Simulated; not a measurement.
# The potential across Cl/Al(111)

A slab of Cl/Al(111) between vacuum on both sides (PBE, 6 × 6 k-points in the plane). The curve is the electrostatic potential energy of an electron, averaged over planes parallel to the surface; zero is the Fermi level.

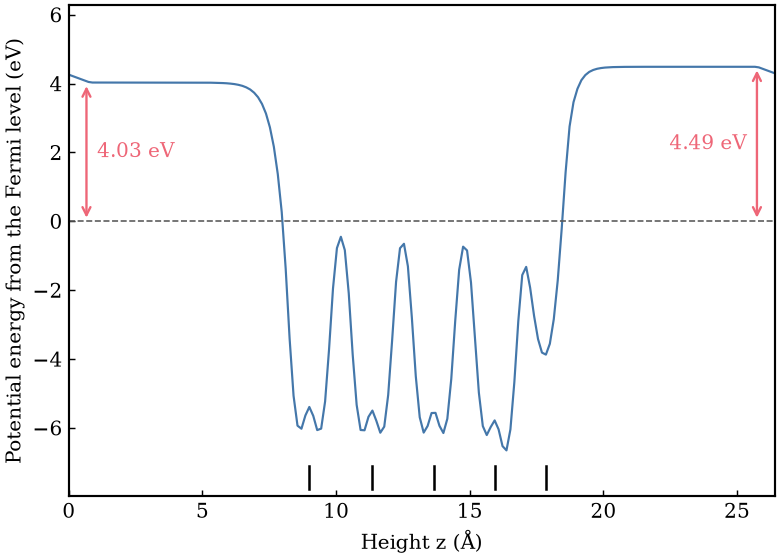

Away from the slab the potential is flat, and its height above the Fermi level is the work function: 4.49 eV on the upper face and 4.03 eV on the lower one. The difference of 0.46 eV is the step that the slab's dipole makes between its two sides. The kink at the cell's edge is the counter-step of the dipole correction. The ticks at the foot mark the five atomic layers, the adsorbate among them, 8.9 Å from the first to the last. There is one Cl atom to 14.2 Å² of surface. Cl sits on the upper face alone, in fcc hollows; whether it would rather sit elsewhere isn't told here. The lower face is bare. Near the atoms the curve depends on how their cores are smoothed; only its flat parts count here. With so few layers the work function can still change by about a tenth of an eV as the slab grows.

Unless a measurement is named, the values are calculated.

The run (relaxation of atoms and DOS, PBE, Al8Cl, 18 atoms, k-mesh 6×6×1, cutoff 420 eV) took 1.9 min on 2 threads of Arm Neoverse V1, shared host.
